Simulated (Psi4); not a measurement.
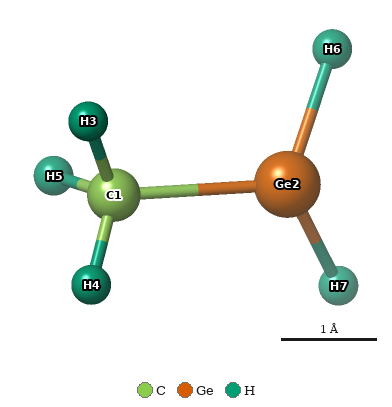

Fig. 1: The structure as given in the input (ball-and-stick view, seen at a tilt; atoms are numbered from 1 in the order of the input). Sticks mark near contacts. Bond lengths as drawn: C–Ge 1.86 Å, C–H 1.07 to 1.14 Å and Ge–H 1.61 to 1.62 Å.

**CH5Ge: geometry relaxation (part 1 of 2)**

The run: geometry relaxation of CH5Ge, multiplicity 2, SMILES [CH3][GeH2]. Method and program: MP2/cc-pVDZ, UHF (Psi4 1.11).

The atoms were displaced at random from an optimised geometry.

Output:
```
gradient() will perform analytic gradient computation.
    For method 'MP2', SCF Algorithm Type (re)set to DISK_DF.

   => Loading Basis Set <=

    Name: CC-PVDZ
    Role: ORBITAL
    Keyword: BASIS

         ---------------------------------------------------------
                                   SCF
                              UHF Reference
                        1 Threads,   1525 MiB Core
         ---------------------------------------------------------

  ==> Geometry <==

    Molecular point group: c1
    Full point group: C1

    Geometry (in Angstrom), charge = 0, multiplicity = 2:

       Center              X                  Y                   Z               Mass
    ------------   -----------------  -----------------  -----------------  -----------------
         C           -0.544075425908    -1.373245679418    -0.721152681475    12.000000000000
         GE           0.110180185084     0.262619653450     0.158043512741    73.921177761000
         H           -1.440046539623    -1.747679792187    -0.199545724979     1.007825032230
         H            0.227829687638    -2.159467715078    -0.710176136953     1.007825032230
         H           -0.811851985751    -1.165978393488    -1.771403199346     1.007825032230
         H           -0.969630894436     1.362519452672     0.185965158368     1.007825032230
         H            1.390500878415     0.799182501128    -0.510253065347     1.007825032230

  Running in c1 symmetry.

  Rotational constants: A =      2.30550  B =      0.29674  C =      0.28497 [cm^-1]
  Rotational constants: A =  69117.23996  B =   8896.14569  C =   8543.15887 [MHz]
  Nuclear repulsion =  106.193925709781553

  Charge       = 0
  Multiplicity = 2
  Electrons    = 43
  Nalpha       = 22
  Nbeta        = 21

  ==> Algorithm <==

  SCF Algorithm Type is DISK_DF.
  DIIS enabled.
  MOM disabled.
  Fractional occupation disabled.
  Guess Type is SAD.
  Energy threshold   = 1.00e-10
  Density threshold  = 1.00e-10
  Integral threshold = 1.00e-12

  ==> Primary Basis <==

  Basis Set: CC-PVDZ
    Blend: CC-PVDZ
    Number of shells: 32
    Number of basis functions: 66
    Number of Cartesian functions: 69
    Spherical Harmonics?: true
    Max angular momentum: 2

   => Loading Basis Set <=

    Name: DEF2-UNIVERSAL-JKFIT
    Role: JKFIT
    Keyword: DF_BASIS_SCF

  ==> Integral Setup <==

  ==> DiskDFJK: Density-Fitted J/K Matrices <==

    J tasked:                  Yes
    K tasked:                  Yes
    wK tasked:                  No
    Integrals threads:           1
    Memory [MiB]:             1144
    Algorithm:                Core
    Integral Cache:           SAVE
    Schwarz Cutoff:          1E-12
    Fitting Condition:       1E-10

   => Auxiliary Basis Set <=

  Basis Set: DEF2-UNIVERSAL-JKFIT
    Blend: DEF2-UNIVERSAL-JKFIT
    Number of shells: 115
    Number of basis functions: 431
    Number of Cartesian functions: 560
    Spherical Harmonics?: true
    Max angular momentum: 5

  Minimum eigenvalue in the overlap matrix is 1.3711367084E-02.
  Reciprocal condition number of the overlap matrix is 2.7809914818E-03.
    Using symmetric orthogonalization.

  ==> Pre-Iterations <==

  SCF Guess: Superposition of Atomic Densities via on-the-fly atomic UHF (no occupation information).

   -------------------------
    Irrep   Nso     Nmo
   -------------------------
     A         66      66
   -------------------------
    Total      66      66
   -------------------------

  ==> Iterations <==

                           Total Energy        Delta E     RMS |[F,P]|

   @DF-UHF iter SAD: -2111.43806741320213   -2.11144e+03   0.00000e+00
   @DF-UHF iter   1: -2115.47283119209578   -4.03476e+00   1.59826e-02 ADIIS/DIIS
   @DF-UHF iter   2: -2116.02565044095445   -5.52819e-01   5.45809e-03 ADIIS/DIIS
   @DF-UHF iter   3: -2116.07523653091312   -4.95861e-02   5.54621e-04 ADIIS/DIIS
   @DF-UHF iter   4: -2116.07726212425860   -2.02559e-03   1.54104e-04 ADIIS/DIIS
   @DF-UHF iter   5: -2116.07748640030377   -2.24276e-04   4.31100e-05 DIIS
   @DF-UHF iter   6: -2116.07750625315930   -1.98529e-05   1.18017e-05 DIIS
   @DF-UHF iter   7: -2116.07750763944341   -1.38628e-06   4.24379e-06 DIIS
   @DF-UHF iter   8: -2116.07750777247065   -1.33027e-07   1.65289e-06 DIIS
   @DF-UHF iter   9: -2116.07750779446951   -2.19989e-08   7.81598e-07 DIIS
   @DF-UHF iter  10: -2116.07750780107654   -6.60702e-09   3.92418e-07 DIIS
   @DF-UHF iter  11: -2116.07750780325932   -2.18279e-09   1.17299e-07 DIIS
   @DF-UHF iter  12: -2116.07750780342531   -1.65983e-10   3.05789e-08 DIIS
   @DF-UHF iter  13: -2116.07750780343258   -7.27596e-12   1.13408e-08 DIIS
   @DF-UHF iter  14: -2116.07750780343349   -9.09495e-13   4.56324e-09 DIIS
   @DF-UHF iter  15: -2116.07750780343213    1.36424e-12   1.56262e-09 DIIS
   @DF-UHF iter  16: -2116.07750780343349   -1.36424e-12   4.98082e-10 DIIS
   @DF-UHF iter  17: -2116.07750780343531   -1.81899e-12   1.88495e-10 DIIS
   @DF-UHF iter  18: -2116.07750780343304    2.27374e-12   8.68703e-11 DIIS
  Energy and wave function converged.

  ==> Post-Iterations <==

   @Spin Contamination Metric:   3.636263816E-03
   @S^2 Expected:                7.500000000E-01
   @S^2 Observed:                7.536362638E-01
   @S   Expected:                5.000000000E-01
   @S   Observed:                5.000000000E-01

    Orbital Energies [Eh]
    ---------------------

    Alpha Occupied:

       1A   -405.281678     2A    -52.183426     3A    -46.274160
       4A    -46.271311     5A    -46.271157     6A    -11.232732
       7A     -7.202060     8A     -5.180604     9A     -5.173744
      10A     -5.173341    11A     -1.642380    12A     -1.641952
      13A     -1.641736    14A     -1.638081    15A     -1.637770
      16A     -0.943705    17A     -0.701840    18A     -0.562036
      19A     -0.560494    20A     -0.461910    21A     -0.443207
      22A     -0.312158

    Alpha Virtual:

      23A      0.153156    24A      0.185771    25A      0.194673
      26A      0.234457    27A      0.252867    28A      0.253886
      29A      0.411905    30A      0.424280    31A      0.447092
      32A      0.489719    33A      0.513466    34A      0.514938
      35A      0.631999    36A      0.636280    37A      0.690741
      38A      0.746365    39A      0.749043    40A      0.781851
      41A      0.869885    42A      0.880293    43A      0.935847
      44A      1.089085    45A      1.099224    46A      1.277874
      47A      1.289625    48A      1.348181    49A      1.569083
      50A      1.669791    51A      1.693382    52A      1.723110
      53A      1.814511    54A      1.850041    55A      1.896143
      56A      1.906911    57A      1.998164    58A      2.011033
      59A      2.101982    60A      2.213161    61A      2.215242
      62A      2.397055    63A      2.412208    64A      2.723465
      65A      2.766951    66A      2.769995

    Beta Occupied:

       1A   -405.279352     2A    -52.181846     3A    -46.270677
       4A    -46.270515     5A    -46.269761     6A    -11.232148
       7A     -7.196478     8A     -5.172404     9A     -5.172032
      10A     -5.167965    11A     -1.639543    12A     -1.639012
      13A     -1.636597    14A     -1.635413    15A     -1.635336
      16A     -0.937403    17A     -0.655487    18A     -0.559915
      19A     -0.551167    20A     -0.451376    21A     -0.432635

    Beta Virtual:

      22A      0.054747    23A      0.167654    24A      0.209344
      25A      0.213802    26A      0.244641    27A      0.254861
      28A      0.256612    29A      0.429894    30A      0.443506
      31A      0.489784    32A      0.517252    33A      0.540760
      34A      0.546741    35A      0.651104    36A      0.657531
      37A      0.711414    38A      0.757471    39A      0.762504
      40A      0.807199    41A      0.870909    42A      0.886542
      43A      0.938828    44A      1.099457    45A      1.107007
      46A      1.281960    47A      1.298716    48A      1.350591
      49A      1.576483    50A      1.670814    51A      1.699537
      52A      1.728487    53A      1.819405    54A      1.852918
      55A      1.898582    56A      1.907922    57A      2.002651
      58A      2.014448    59A      2.106625    60A      2.215010
      61A      2.220264    62A      2.398046    63A      2.413582
      64A      2.724673    65A      2.768345    66A      2.770610

    Final Occupation by Irrep:
              A
    DOCC [    21 ]
    SOCC [     1 ]
    NA   [    22 ]
    NB   [    21 ]

  @DF-UHF Final Energy: -2116.07750780343304

   => Energetics <=

    Nuclear Repulsion Energy =            106.1939257097815528
    One-Electron Energy =               -3160.1243244915326613
    Two-Electron Energy =                 937.8528909783182144
    Total Energy =                      -2116.0775078034330363

  UHF NO Occupations:
  HONO-2 :   20  A 1.9998396
  HONO-1 :   21  A 1.9985939
  HONO-0 :   22  A 1.0000000
  LUNO+0 :   23  A 0.0014061
  LUNO+1 :   24  A 0.0001604
  LUNO+2 :   25  A 0.0001510
  LUNO+3 :   26  A 0.0000679

Computation Completed

Properties will be evaluated at   0.000000,   0.000000,   0.000000 [a0]

Properties computed using the SCF density matrix

 Multipole Moments:

 ------------------------------------------------------------------------------------
     Multipole            Electronic (a.u.)      Nuclear  (a.u.)        Total (a.u.)
 ------------------------------------------------------------------------------------

 L = 1.  Multiply by 2.5417464519 to convert [e a0] to [Debye]
 Dipole X            :          2.4486914           -2.5357961           -0.0871047
 Dipole Y            :          4.9295416           -5.1912083           -0.2616666
 Dipole Z            :          4.2185140           -4.2990072           -0.0804932
 Magnitude           :                                                    0.2872905

 ------------------------------------------------------------------------------------

	total time  =          2 seconds =       0.03 minutes
  Constructing Basis Sets for DFOCC...

   => Loading Basis Set <=

    Name: DEF2-UNIVERSAL-JKFIT
    Role: JKFIT
    Keyword: DF_BASIS_SCF

   => Loading Basis Set <=

    Name: (CC-PVDZ AUX)
    Role: RIFIT
    Keyword: DF_BASIS_CC

  Module DFOCC Options:
  ----------------------------------------------------------------------------
  ACTIVE                        => (empty)
  BASIS_RELATIVISTIC            => (empty)
  BENCH                         => (empty)
  CC_DIIS_MAX_VECS              => (empty)
  CC_DIIS_MIN_VECS              => (empty)
  CC_LAMBDA                     => (empty)
  CC_MAXITER                    => (empty)
  CC_TYPE                       => (empty)
  CHOLESKY                      => (empty)
  CHOLESKY_TOLERANCE            => (empty)
  CI_TYPE                       => (empty)
  COMPUT_S2                     => (empty)
  CUBEPROP_BASIS_FUNCTIONS      => (empty)
  CUBEPROP_FILEPATH             => (empty)
  CUBEPROP_ISOCONTOUR_THRESHOLD => (empty)
  CUBEPROP_ORBITALS             => (empty)
  CUBEPROP_TASKS                => (empty)
  CUBIC_BASIS_TOLERANCE         => (empty)
  CUBIC_BLOCK_MAX_POINTS        => (empty)
  CUBIC_GRID_OVERAGE            => (empty)
  CUBIC_GRID_SPACING            => (empty)
  CUTOFF                        => (empty)
  DDX                           => (empty)
  DEBUG                         => (empty)
  DERTYPE                       => FIRST           !
  DF_BASIS_CC                   => (empty)
  DIE_IF_NOT_CONVERGED          => (empty)
  DKH_ORDER                     => (empty)
  DOCC                          => (empty)
  DO_DIIS                       => (empty)
  DO_LEVEL_SHIFT                => (empty)
  DO_SCS                        => FALSE           !
  DO_SOS                        => FALSE           !
  E3_SCALE                      => (empty)
  EKT_IP                        => (empty)
  EXTERNAL_POTENTIAL_SYMMETRY   => (empty)
  E_CONVERGENCE                 => 1e-08           !
  FREEZE_CORE                   => TRUE            !
  FREEZE_CORE_POLICY            => (empty)
  FROZEN_DOCC                   => (empty)
  FROZEN_UOCC                   => (empty)
  HESS_TYPE                     => (empty)
  INTEGRAL_CUTOFF               => (empty)
  INTEGRAL_PACKAGE              => (empty)
  LEVEL_SHIFT                   => (empty)
  LINEQ_SOLVER                  => (empty)
  LITERAL_CFOUR                 => (empty)
  LS_THC_BASIS_TOLERANCE        => (empty)
  LS_THC_DF                     => (empty)
  LS_THC_PRUNING_SCHEME         => (empty)
  LS_THC_RADIAL_POINTS          => (empty)
  LS_THC_SPHERICAL_POINTS       => (empty)
  LS_THC_S_EPSILON              => (empty)
  LS_THC_WEIGHTS_TOLERANCE      => (empty)
  MAT_NUM_COLUMN_PRINT          => (empty)
  MAX_MOGRAD_CONVERGENCE        => (empty)
  MAX_RADIAL_MOMENT             => (empty)
  MBIS_D_CONVERGENCE            => (empty)
  MBIS_MAXITER                  => (empty)
  MBIS_PRUNING_SCHEME           => (empty)
  MBIS_RADIAL_POINTS            => (empty)
  MBIS_SPHERICAL_POINTS         => (empty)
  MOLDEN_WITH_VIRTUAL           => (empty)
  MOLDEN_WRITE                  => (empty)
  MO_DIIS_NUM_VECS              => (empty)
  MO_MAXITER                    => (empty)
  MO_STEP_MAX                   => (empty)
  MP2_AMP_TYPE                  => (empty)
  MP2_OS_SCALE                  => (empty)
  MP2_SOS_SCALE                 => (empty)
  MP2_SOS_SCALE2                => (empty)
  MP2_SS_SCALE                  => (empty)
  MP2_TYPE                      => (empty)
  MP_TYPE                       => (empty)
  NAT_ORBS                      => FALSE           !
  NUM_FROZEN_DOCC               => (empty)
  NUM_FROZEN_UOCC               => (empty)
  NUM_GPUS                      => (empty)
  OCC_ORBS_PRINT                => (empty)
  OEPROP                        => (empty)
  OO_SCALE                      => (empty)
  OPT_METHOD                    => (empty)
  ORBITAL_OPTIMIZER_PACKAGE     => (empty)
  ORB_OPT                       => FALSE           !
  ORB_RESP_SOLVER               => (empty)
  ORTH_TYPE                     => (empty)
  PARENT_SYMMETRY               => (empty)
  PCG_BETA_TYPE                 => (empty)
  PCG_CONVERGENCE               => (empty)
  PCG_MAXITER                   => (empty)
  PCM                           => (empty)
  PE                            => (empty)
  PPL_TYPE                      => (empty)
  PRINT                         => (empty)
  PRINT_NOONS                   => (empty)
  PROPERTIES                    => (empty)
  PROPERTIES_ORIGIN             => (empty)
  PUREAM                        => (empty)
  QCHF                          => (empty)
  QC_MODULE                     => (empty)
  RAS1                          => (empty)
  RAS2                          => (empty)
  RAS3                          => (empty)
  RAS4                          => (empty)
  READ_SCF_3INDEX               => (empty)
  REGULARIZATION                => (empty)
  REG_PARAM                     => (empty)
  RELATIVISTIC                  => (empty)
  REMP_A                        => (empty)
  RESTRICTED_DOCC               => (empty)
  RESTRICTED_UOCC               => (empty)
  RMS_MOGRAD_CONVERGENCE        => (empty)
  R_CONVERGENCE                 => (empty)
  SCF_TYPE                      => DISK_DF         !
  SCREENING                     => (empty)
  SCS_TYPE                      => (empty)
  SOCC                          => (empty)
  SOS_TYPE                      => (empty)
  TRIPLES_IABC_TYPE             => (empty)
  WFN                           => (empty)
  WFN_TYPE                      => DF-OMP2         !
  WRITER_FILE_LABEL             => (empty)
  ZORA_BASIS_TOLERANCE          => (empty)
  ZORA_NR_DEBUG                 => (empty)
  ZORA_PRUNING_SCHEME           => (empty)
  ZORA_RADIAL_POINTS            => (empty)
  ZORA_SPHERICAL_POINTS         => (empty)

	Warning: cc_lambda option is changed to TRUE
	For this residual convergence, default PCG convergence is:     1.00e-07
	For this energy convergence, default residual convergence is:     3.16e-07
```

Run time: the Psi4 run behind this (7 atoms in its input) took 1.7 min on one thread of Intel Xeon 6975P-C (Granite Rapids). The host was shared, so the time is rough.
